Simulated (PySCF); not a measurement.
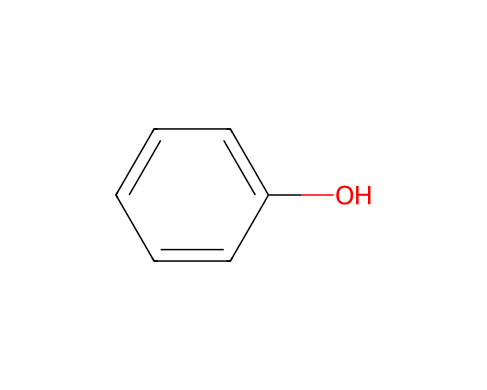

The drawing above gives the connectivity. The computed structure is the end point of a GFN2-xTB optimisation. No frequency run is at hand to confirm it as a minimum.

What does the molecule look like in three dimensions?

The molecule is C6H6O. Its SMILES string is `Oc1ccccc1`. Independent rings (smallest set): 1 of 6 members, 1 of them aromatic. Among its groups: phenol. This geometry has Cs symmetry. All atoms lie on one plane. Coordination: 1 O bent; 6 C trigonal planar.

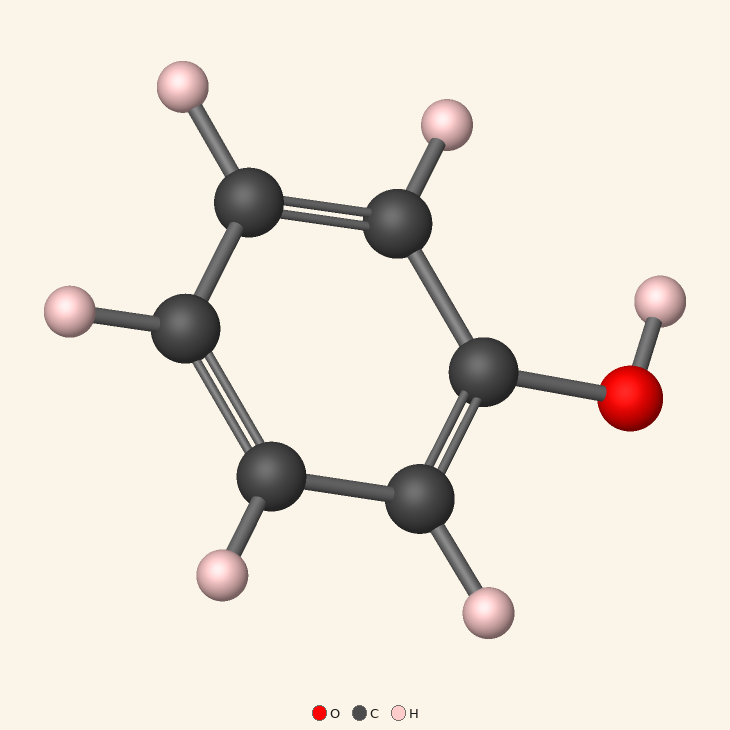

Cost: the PBE0/pcSseg-1 NMR shielding run behind this (13 atoms in its input) took 15 s of wall time on one thread (processor not recorded).
